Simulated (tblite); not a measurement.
# C$_{3}$H$_{11}$BN$_{2}$Si: geometry relaxation (part 1 of 4)

- system: C$_{3}$H$_{11}$BN$_{2}$Si, SMILES BN(C=C)[SiH2]NC
- method: GFN2-xTB geometry optimisation, gas phase (tblite 0.8.0)

It belongs to a series of runs on one base structure; here: constitutional isomer.

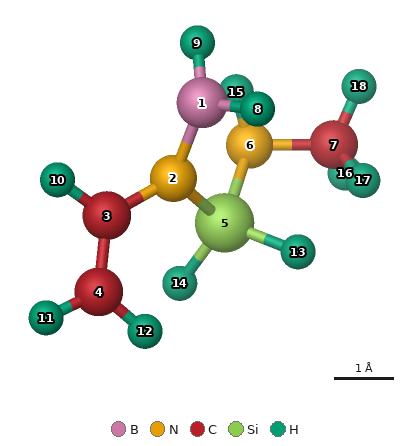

Fig. 1: The starting structure (ball-and-stick view, seen at a tilt; atoms are numbered from 1 in the order of the input).

Results in brief:

| quantity | value |
| --- | --- |
| outcome | converged |
| total energy | −568.3120 eV |
| hardware | 1 CPU thread, shared host |
| wall time | 1.4 s |
| peak memory | 0.18 GiB |

Input:
```
{"job": {"kind": "relax", "xc": "GFN2-xTB", "basis": "xTB"}, "charge": 0, "multiplicity": 1}
B     -0.649500     1.922000    -0.003000
N     -0.981300     0.435900    -0.086900
C     -2.308700     0.018200    -0.261400
C     -2.834100    -1.046900     0.315200
Si     0.298600    -0.811500     0.073500
N      1.683200    -0.231000    -0.911900
C      2.867000    -0.142100    -0.066100
H     -0.447500     2.346000     1.109700
H     -0.059000     2.462400    -0.875000
H     -2.973100     0.605400    -0.914800
H     -3.865600    -1.328100     0.147700
H     -2.247400    -1.675900     0.982200
H      0.709600    -0.746600     1.493600
H     -0.141100    -2.132900    -0.335700
H      1.482600     0.750400    -1.228000
H      3.482900    -1.043400    -0.270600
H      2.560900    -0.167700     1.018800
H      3.413800     0.792100    -0.198800
```

The first line tells a small driver script what to run in tblite; the rest is the geometry in Å.

Run as:
```bash
OMP_NUM_THREADS=1 python <driver script> task.json out
```

Log:
```
step      E/eV     max force
  0    -566.57723    2.323
  1    -566.80169    1.640
  2    -566.99473    1.128
  3    -567.07541    0.917
  4    -567.14183    0.612
  5    -567.17668    0.389
  6    -567.20817    0.514
  7    -567.24267    0.574
  8    -567.28874    0.564
  9    -567.32946    0.472
 10    -567.36707    0.468
 11    -567.39963    0.473
 12    -567.43057    0.535
 13    -567.46157    0.441
 14    -567.48693    0.446
 15    -567.50574    0.562
 16    -567.48744    1.820
 17    -567.53603    0.354
 18    -567.54856    0.294
 19    -567.57566    0.471
 20    -567.58857    0.422
 21    -567.61575    0.435
 22    -567.64137    0.595
 23    -567.66832    0.466
 24    -567.69936    0.461
 25    -567.73869    0.599
 26    -567.80417    0.929
 27    -567.85954    0.892
 28    -567.93323    0.520
 29    -567.95684    1.114
 30    -568.01453    0.794
 31    -568.05787    0.576
 32    -568.10795    0.774
 33    -568.12889    0.490
 34    -568.14731    0.284
 35    -568.17605    0.500
 36    -568.19137    0.298
 37    -568.20178    0.274
 38    -568.21825    0.262
 39    -568.22350    0.260
 40    -568.23361    0.162
 41    -568.23697    0.140
 42    -568.24037    0.148
 43    -568.24331    0.161
 44    -568.24593    0.114
 45    -568.24766    0.081
 46    -568.24879    0.108
 47    -568.24989    0.115
 48    -568.25086    0.069
 49    -568.25180    0.075
 50    -568.25280    0.080
 51    -568.25388    0.109
 52    -568.25500    0.083
 53    -568.25606    0.084
 54    -568.25699    0.070
 55    -568.25781    0.094
 56    -568.25863    0.087
 57    -568.25961    0.086
 58    -568.26093    0.107
 59    -568.26244    0.119
 60    -568.26379    0.108
 61    -568.26490    0.077
 62    -568.26596    0.090
 63    -568.26711    0.090
 64    -568.26829    0.090
 65    -568.26942    0.080
 66    -568.27073    0.109
 67    -568.27259    0.118
 68    -568.27507    0.141
 69    -568.27816    0.201
 70    -568.28199    0.226
 71    -568.28658    0.193
 72    -568.29163    0.153
 73    -568.29623    0.136
 74    -568.29563    0.249
 75    -568.29944    0.283
 76    -568.30096    0.083
 77    -568.30207    0.168
 78    -568.30374    0.069
 79    -568.30529    0.086
 80    -568.30572    0.070
 81    -568.30637    0.057
 82    -568.30686    0.052
 83    -568.30715    0.035
 84    -568.30729    0.033
 85    -568.30738    0.025
 86    -568.30749    0.015
 87    -568.30759    0.020
 88    -568.30771    0.025
 89    -568.30783    0.025
 90    -568.30799    0.025
 91    -568.30820    0.027
 92    -568.30843    0.027
 93    -568.30863    0.029
 94    -568.30882    0.032
 95    -568.30901    0.027
 96    -568.30920    0.020
 97    -568.30935    0.021
 98    -568.30945    0.019
 99    -568.30954    0.022
100    -568.30967    0.025
101    -568.30986    0.028
102    -568.31010    0.032
103    -568.31036    0.036
104    -568.31065    0.039
105    -568.31091    0.048
106    -568.31116    0.035
107    -568.31135    0.025
108    -568.31151    0.021
109    -568.31157    0.020
110    -568.31167    0.019
111    -568.31174    0.022
112    -568.31181    0.014
113    -568.31187    0.014
114    -568.31192    0.015
115    -568.31195    0.015
116    -568.31198    0.011
117    -568.31202    0.010
118    -568.31204    0.010
```

Trajectory as extended XYZ (Å, eV, eV/Å), 45 of the 119 frames kept, from step=0 to step=118:
```
18
Properties=species:S:1:pos:R:3:forces:R:3 step=0 energy=-566.57723
B    -0.6495    1.9220   -0.0030    1.1180  -1.9260   0.6620
N    -0.9813    0.4359   -0.0869    0.0380   0.7310  -0.4400
C    -2.3087    0.0182   -0.2614    0.2020   0.4540  -0.0560
C    -2.8341   -1.0469    0.3152   -0.0970  -0.6590   0.4100
Si    0.2986   -0.8115    0.0735   -0.3140   1.5970  -0.6480
N     1.6832   -0.2310   -0.9119   -1.1820   1.3250   0.8760
C     2.8670   -0.1421   -0.0661    0.1590  -0.5750   0.8840
H    -0.4475    2.3460    1.1097   -0.6300  -0.0600  -0.6240
H    -0.0590    2.4624   -0.8750   -0.5890  -0.0460  -0.0740
H    -2.9731    0.6054   -0.9148    0.5840   0.0980   0.2960
H    -3.8656   -1.3281    0.1477    0.2650   0.0180  -0.0250
H    -2.2474   -1.6759    0.9822   -0.2930   0.2320  -0.2180
H     0.7096   -0.7466    1.4936   -0.1990  -0.2220  -0.0280
H    -0.1411   -2.1329   -0.3357    0.0100   0.0720  -0.1510
H     1.4826    0.7504   -1.2280    0.0870  -1.3970   0.0750
H     3.4829   -1.0434   -0.2706   -0.0900   0.7130   0.1710
H     2.5609   -0.1677    1.0188    0.7970  -0.0060  -0.8180
H     3.4138    0.7921   -0.1988    0.1330  -0.3490  -0.2930
18
Properties=species:S:1:pos:R:3:forces:R:3 step=3 energy=-567.07541
B    -0.5667    1.8232    0.0248    0.4140   0.3190  -0.2380
N    -0.9929    0.4589   -0.1203   -0.0920  -0.3470  -0.2650
C    -2.3014    0.0273   -0.2489   -0.4480  -0.4580   0.3350
C    -2.8309   -1.0567    0.3217    0.2540   0.5650  -0.2990
Si    0.2663   -0.7319    0.0480   -0.3720  -0.5720   0.6130
N     1.6388   -0.1909   -0.8277    0.2330   0.2400   0.2010
C     2.8672   -0.1510   -0.0464   -0.0090   0.1870  -0.2000
H    -0.4925    2.3410    1.0769   -0.3190  -0.0780   0.1180
H    -0.1026    2.4509   -0.8745   -0.1910  -0.2630   0.0110
H    -2.9363    0.6179   -0.8971    0.0570   0.2900   0.0190
H    -3.8521   -1.3288    0.1446   -0.0620  -0.0380  -0.0740
H    -2.2584   -1.6710    0.9786    0.1160  -0.1890   0.2030
H     0.6905   -0.7625    1.4849   -0.2940  -0.1150  -0.1660
H    -0.1365   -2.1083   -0.3442    0.0560   0.5960  -0.0730
H     1.4823    0.7087   -1.2445    0.0240   0.0980  -0.3910
H     3.4842   -1.0115   -0.2650    0.1560  -0.1820  -0.1680
H     2.6099   -0.1720    0.9966    0.3000  -0.0810   0.6140
H     3.4223    0.7631   -0.2191    0.1770   0.0270  -0.2410
18
Properties=species:S:1:pos:R:3:forces:R:3 step=5 energy=-567.17668
B    -0.5194    1.8025    0.0234   -0.3680   0.0090  -0.0080
N    -1.0024    0.4492   -0.1466    0.1800   0.0470  -0.0600
C    -2.3126    0.0289   -0.2382   -0.0690   0.0540   0.0160
C    -2.8272   -1.0538    0.3213   -0.0380  -0.0620   0.0790
Si    0.2414   -0.7316    0.0701    0.3050  -0.0770   0.1790
N     1.6298   -0.1686   -0.7840   -0.1950   0.2850  -0.0430
C     2.8694   -0.1446   -0.0460    0.1950  -0.0690   0.3300
H    -0.5264    2.3343    1.0719   -0.1640  -0.1330   0.0880
H    -0.1264    2.4334   -0.8767    0.1630  -0.0360  -0.2750
H    -2.9206    0.6378   -0.8885   -0.1920   0.2520  -0.0140
H    -3.8475   -1.3301    0.1398   -0.0680  -0.0400  -0.0300
H    -2.2582   -1.6766    0.9853    0.0150  -0.0250   0.0230
H     0.6672   -0.7751    1.4755   -0.1670  -0.1180   0.2790
H    -0.1331   -2.0692   -0.3529   -0.1360  -0.0010  -0.2200
H     1.4834    0.7024   -1.2739    0.0730  -0.1800  -0.1500
H     3.4923   -1.0101   -0.2731   -0.0500  -0.0600  -0.1710
H     2.6458   -0.1776    1.0209    0.3530   0.0040   0.1230
H     3.4359    0.7552   -0.2399    0.1640   0.1490  -0.1460
18
Properties=species:S:1:pos:R:3:forces:R:3 step=8 energy=-567.28874
B    -0.5240    1.7876    0.0117   -0.3860   0.0980  -0.1550
N    -0.9969    0.4345   -0.1859   -0.1710  -0.0220   0.1570
C    -2.3290    0.0441   -0.2265    0.2380   0.0590  -0.1210
C    -2.8307   -1.0532    0.3295   -0.0820   0.1040  -0.0420
Si    0.2502   -0.7344    0.1159   -0.0630   0.2320  -0.2680
N     1.6160   -0.1105   -0.7123    0.4200   0.0830   0.3670
C     2.8996   -0.1342   -0.0185    0.0810   0.1000  -0.3180
H    -0.5971    2.3021    1.0758   -0.0820  -0.0870  -0.2010
H    -0.1298    2.4013   -0.9159    0.1360  -0.0610   0.1400
H    -2.9286    0.6953   -0.8691   -0.0210  -0.1970   0.3120
H    -3.8506   -1.3381    0.1315    0.0440   0.0140   0.0930
H    -2.2574   -1.6853    0.9939   -0.1020   0.1570  -0.2080
H     0.6124   -0.8130    1.5230   -0.0220  -0.1170   0.3910
H    -0.1532   -2.0253   -0.4036   -0.1040  -0.1710  -0.1540
H     1.4963    0.6756   -1.3375    0.1300  -0.2800   0.1570
H     3.4899   -1.0158   -0.3105   -0.1930   0.1410  -0.0090
H     2.7496   -0.1824    1.0695    0.1940   0.1080  -0.3430
H     3.4746    0.7581   -0.2827   -0.0180  -0.1600   0.2010
18
Properties=species:S:1:pos:R:3:forces:R:3 step=11 energy=-567.39963
B    -0.5822    1.7852   -0.0223    0.0600   0.0780  -0.0660
N    -1.0019    0.4220   -0.2064    0.0250  -0.0020   0.0790
C    -2.3294    0.0560   -0.2245   -0.1200  -0.1700   0.0480
C    -2.8429   -1.0362    0.3307   -0.0260   0.0030  -0.0590
Si    0.2579   -0.7221    0.1426   -0.1580  -0.2620   0.1500
N     1.6336   -0.0308   -0.5955   -0.1990   0.1780   0.1140
C     2.9476   -0.1155   -0.0162    0.0550  -0.0410  -0.0720
H    -0.6869    2.2595    1.0526   -0.1420   0.1820  -0.2230
H    -0.1129    2.3606   -0.9396    0.0360   0.0450   0.2290
H    -2.9456    0.7344   -0.8106   -0.0610  -0.1180   0.0820
H    -3.8530   -1.3427    0.1349   -0.1140   0.1210   0.0680
H    -2.2668   -1.6756    0.9759    0.0590   0.0030  -0.1010
H     0.5460   -0.8686    1.6087   -0.0790  -0.0070  -0.4660
H    -0.1856   -1.9921   -0.4750    0.1230   0.1970   0.1260
H     1.5326    0.6026   -1.3803    0.1700  -0.3100   0.2920
H     3.4676   -1.0109   -0.3567    0.1320  -0.1360  -0.1000
H     2.8883   -0.1720    1.0747   -0.0090   0.0770  -0.1690
H     3.5248    0.7527   -0.3046    0.2470   0.1640   0.0690
18
Properties=species:S:1:pos:R:3:forces:R:3 step=13 energy=-567.46157
B    -0.6098    1.7811   -0.0476    0.0720  -0.0690   0.1330
N    -1.0089    0.4136   -0.2133    0.1300  -0.0040  -0.0340
C    -2.3318    0.0551   -0.2211   -0.1980  -0.0320   0.1040
C    -2.8554   -1.0286    0.3279   -0.0080  -0.2010   0.0440
Si    0.2449   -0.7223    0.1629    0.1680  -0.1600   0.0780
N     1.6336    0.0358   -0.4948   -0.1570   0.2600  -0.1120
C     2.9823   -0.1050   -0.0278    0.0410  -0.1030   0.2100
H    -0.7616    2.2488    1.0121   -0.1970   0.3720  -0.0010
H    -0.1011    2.3384   -0.9327    0.1660   0.2030  -0.0740
H    -2.9581    0.7463   -0.7608   -0.1930   0.1160  -0.1920
H    -3.8629   -1.3345    0.1444   -0.2670   0.1190   0.0370
H    -2.2698   -1.6673    0.9525    0.1710  -0.2420   0.0650
H     0.4961   -0.9072    1.6259   -0.0310   0.0190  -0.4390
H    -0.1958   -1.9560   -0.5114    0.1160   0.0220   0.1030
H     1.5703    0.5245   -1.3802   -0.0310  -0.2540   0.2260
H     3.4619   -1.0136   -0.3936    0.1060  -0.1080  -0.1720
H     2.9809   -0.1582    1.0568   -0.0250  -0.0590   0.1520
H     3.5766    0.7557   -0.3109    0.1370   0.1200  -0.1270
18
Properties=species:S:1:pos:R:3:forces:R:3 step=16 energy=-567.48744
B    -0.6085    1.7758   -0.0480   -0.0300   0.1450  -0.0490
N    -1.0116    0.4040   -0.2139   -0.2300   0.1110  -0.0210
C    -2.3518    0.0496   -0.2060    0.1200   0.0680   0.0210
C    -2.8669   -1.0513    0.3282   -0.0220   0.0540   0.0040
Si    0.2487   -0.7330    0.1638    0.0950   0.5080  -0.6320
N     1.6343    0.0962   -0.4307    0.2960  -0.6890   1.5410
C     3.0061   -0.1056   -0.0258    0.1510   0.1400  -0.1010
H    -0.8391    2.3096    0.9717   -0.2080   0.1560  -0.0640
H    -0.0695    2.3559   -0.9175    0.0990  -0.0990   0.1010
H    -2.9873    0.7497   -0.7482    0.0810  -0.1280   0.0780
H    -3.9039   -1.3057    0.1646    0.1950   0.0090   0.1680
H    -2.2517   -1.6954    0.9361   -0.2060  -0.0940  -0.1410
H     0.4678   -0.9282    1.5666    0.1650  -0.1250   0.6840
H    -0.1776   -1.9376   -0.5123   -0.0060  -0.4310  -0.2040
H     1.5874    0.4403   -1.3369   -0.1870   0.6210  -1.7010
H     3.4692   -1.0217   -0.4355   -0.1880   0.2390   0.0530
H     3.0246   -0.1578    1.0532    0.0980  -0.1760   0.2650
H     3.6210    0.7615   -0.3209   -0.2230  -0.3100  -0.0020
18
Properties=species:S:1:pos:R:3:forces:R:3 step=19 energy=-567.57566
B    -0.6231    1.7867   -0.0544   -0.0790   0.1180  -0.0110
N    -1.0209    0.4124   -0.2206    0.0790   0.1190   0.0130
C    -2.3577    0.0530   -0.1961    0.0780  -0.0210   0.0350
C    -2.8705   -1.0528    0.3304    0.0360   0.0840   0.0050
Si    0.2592   -0.7169    0.1438   -0.1480  -0.0820   0.1920
N     1.6579    0.1260   -0.3884   -0.1990  -0.0170  -0.4270
C     3.0293   -0.1007   -0.0114   -0.1010  -0.0250   0.0370
H    -0.9023    2.3391    0.9481   -0.2030   0.1060  -0.1820
H    -0.0443    2.3481   -0.9116    0.1030  -0.1030   0.1570
H    -2.9972    0.7521   -0.7321    0.0380  -0.0850   0.0880
H    -3.9094   -1.2957    0.1855    0.0720  -0.0050   0.1090
H    -2.2611   -1.7171    0.9185   -0.1140  -0.0780  -0.0950
H     0.4545   -0.9517    1.5910    0.0310   0.0190  -0.1660
H    -0.1711   -1.9505   -0.5369    0.1560   0.0290  -0.0020
H     1.5876    0.4077   -1.3610    0.1000   0.0510   0.1680
H     3.4526   -1.0074   -0.4547    0.0050  -0.0800   0.0440
H     3.0762   -0.1728    1.0724    0.0660  -0.0980  -0.0010
H     3.6315    0.7466   -0.3340    0.0800   0.0670   0.0370
18
Properties=species:S:1:pos:R:3:forces:R:3 step=21 energy=-567.61575
B    -0.6438    1.8154   -0.0565   -0.1000  -0.0100  -0.0130
N    -1.0256    0.4327   -0.2122    0.1690   0.0360   0.0060
C    -2.3588    0.0498   -0.1812    0.0810   0.0120   0.0420
C    -2.8738   -1.0600    0.3325    0.0620   0.0430   0.0530
Si    0.2614   -0.7110    0.1204   -0.1260  -0.1090   0.3280
N     1.6703    0.1438   -0.3749   -0.3520  -0.1900  -0.1700
C     3.0419   -0.1018   -0.0015   -0.1800  -0.0600  -0.0690
H    -0.9862    2.4185    0.8972   -0.2760  -0.0010  -0.2050
H     0.0076    2.3522   -0.8746    0.1260  -0.1410   0.1260
H    -3.0144    0.7292   -0.7168    0.0240   0.0920   0.0980
H    -3.9238   -1.2719    0.2272    0.0730  -0.0300   0.0060
H    -2.2731   -1.7580    0.8855   -0.0310  -0.0580   0.0020
H     0.4579   -0.9661    1.5647   -0.0130   0.0380  -0.1450
H    -0.1359   -1.9764   -0.5433    0.1340   0.2430  -0.0060
H     1.5938    0.3719   -1.3547    0.2160   0.2350  -0.1130
H     3.4405   -1.0023   -0.4722    0.0900  -0.1860   0.0660
H     3.1059   -0.1981    1.0820    0.0030  -0.0290  -0.1200
H     3.6475    0.7385   -0.3333    0.1020   0.1150   0.1140
```

Hardware: one thread of Arm Neoverse N1. The machine was shared with other jobs.
